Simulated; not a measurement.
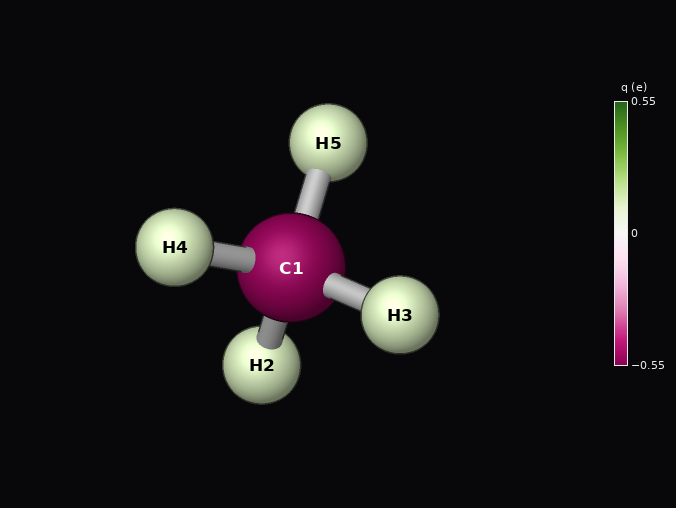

Atoms are coloured by their Mulliken charges. The computed structure is the end point of a PBE0-D4/def2-TZVP optimisation. Properties computed with RKS PBE0-D4/def2-TZVP.

Give the Mulliken charges atom by atom.

```json
{"atom": "C1", "value (e)": "−0.53"}
{"atom": "H2", "value (e)": "0.13"}
{"atom": "H3", "value (e)": "0.13"}
{"atom": "H4", "value (e)": "0.13"}
{"atom": "H5", "value (e)": "0.13"}
```

Mulliken values depend strongly on the basis set and can even reverse the polarity of a bond.

Timing: the PBE0-D4/def2-TZVP relaxation behind this (5 atoms in its input) took 0.45 s (wall time) on 8 threads of Arm Neoverse V2. The host was shared, and the program was a development build.
